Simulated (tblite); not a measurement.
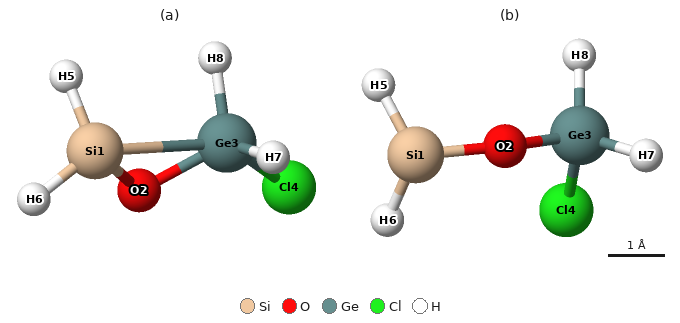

The structure of GeSiH$_{4}$OCl (multiplicity 2) before (left) and after (right) a relaxation, at one scale.

The picture is a ball-and-stick view, seen at a tilt.

Theory: tblite 0.8.0, GFN2-xTB geometry optimisation, gas phase. 

Q: What changed between the two?

A: After 57 geometry steps the energy has fallen by 0.515 eV. The largest move after the best rigid fit is that of O2, 1.45 Å. Largest moves by element: O 1.45 Å, Cl 1.22 Å, H 1.20 Å, Si 0.35 Å, Ge 0.30 Å. Near-neighbour distances that change, for instance: Si1–Ge3 2.781 → 3.249 Å, Si1–O2 1.732 → 1.629 Å, Ge3–Cl4 2.179 → 2.090 Å, O2–Ge3 1.785 → 1.727 Å. Among the angles between lasting bonds that change: Si1–O2–Ge3 104.5° → 151.0°, O2–Ge3–H7 110.1° → 103.4°, H7–Ge3–H8 109.8° → 114.5°. Among other motions, groups turn about Si1–O2 by about 140°, O2–Ge3 by about 135°.

Cost: the GFN2-xTB geometry optimisation behind this (8 atoms in its input) took 0.46 s on one thread of Arm Neoverse N1, with a peak memory of 0.18 GiB. The host was shared with other jobs, which can slow a run.
